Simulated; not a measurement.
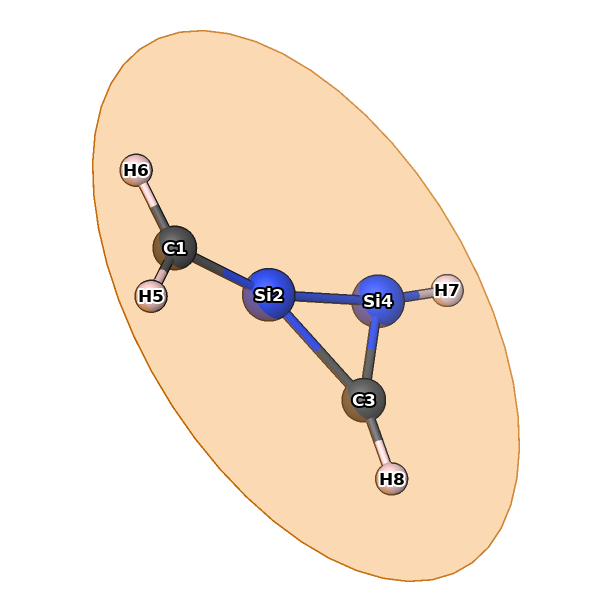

A disc through the centre of mass is drawn in. Distant atoms are faded towards the background colour. Computed geometry: PBE-D4/def2-SVP optimisation. No frequency run is at hand to confirm it as a minimum.

Q: Is the plane of the disc a mirror plane of the structure?

A: Yes. The reflection leaves C1, Si2, C3, Si4, H5, H6, H7, H8 in place. The point group is Cs.

Time and hardware: the calculation behind this (8 atoms in its input) took 13 s on 2 threads of Arm Neoverse V2. The host was shared, so the time is rough. The program was a development build.
